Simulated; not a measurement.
# 1T-PbI₂ monolayer: electron bands in an electric field

1T-PbI₂ monolayer; a = 4.434 Å in the plane. A PBEsol calculation by the program (a plane-wave cutoff of 420 eV and 12 × 12 × 1 k-points). The field stands at right angles to the layer. Each panel has its zero at its own valence-band top.

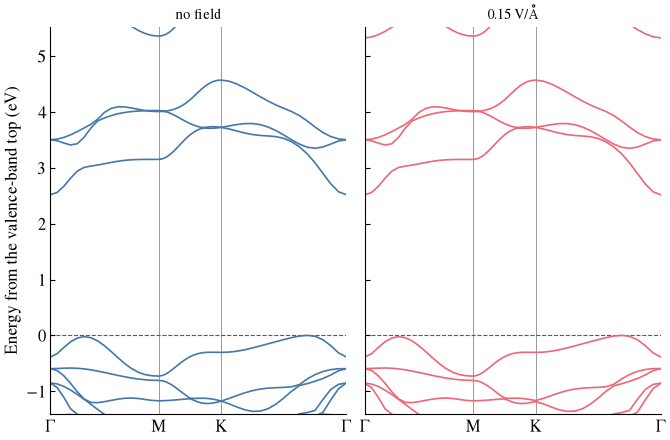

```
   field  gap on the path (eV)  smallest vertical gap (eV)                                     valence top  conduction bottom
no field                  2.52                        2.88  between Γ and K (about 31 % of the way from Γ)                  Γ
0.15 V/Å                  2.52                        2.88  between Γ and K (about 31 % of the way from Γ)                  Γ
```

The gap on this path changes by less than 0.01 eV. Gaps from PBEsol tend to fall short of measured ones, often by a third or more. Spin–orbit coupling is left out.

What the underlying runs cost (PBEsol-D3(BJ), PbI2, 3 atoms, k-mesh 12×12×1, cutoff 420 eV), all on 4 threads of Arm Neoverse V2, shared host:

| run | wall time |
| --- | --- |
| SCF, bands and DOS | 12 s |
| SCF and bands | 10 s |
